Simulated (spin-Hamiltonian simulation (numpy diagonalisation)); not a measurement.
# A muon and two ¹H nuclei

Without an applied field, a muon's spin precesses in the fields of nearby nuclear moments. The curve is computed for a muon at rest with two ¹H nuclei on opposite sides, both 1.40 Å away, averaged over a powder.

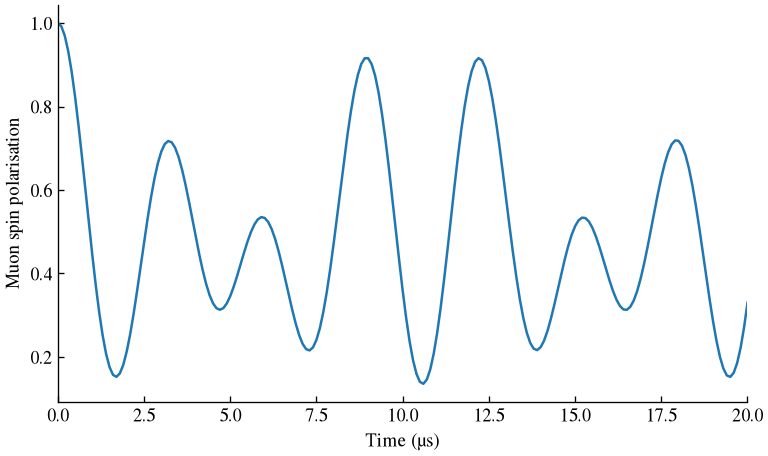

The polarisation first falls to 0.15 at 1.7 µs. Several frequencies overlap in the signal; the strongest parts are near 0.33 and 0.24 MHz. They scale with the dipolar frequency (μ₀/4π) h γ_μ γ_n / r³, 0.139 MHz for the ¹H nuclei, and so with 1/r³: with all distances 1 % longer the oscillation would be about 3 % slower. For this arrangement of nuclei a share of 0.49 doesn't oscillate.
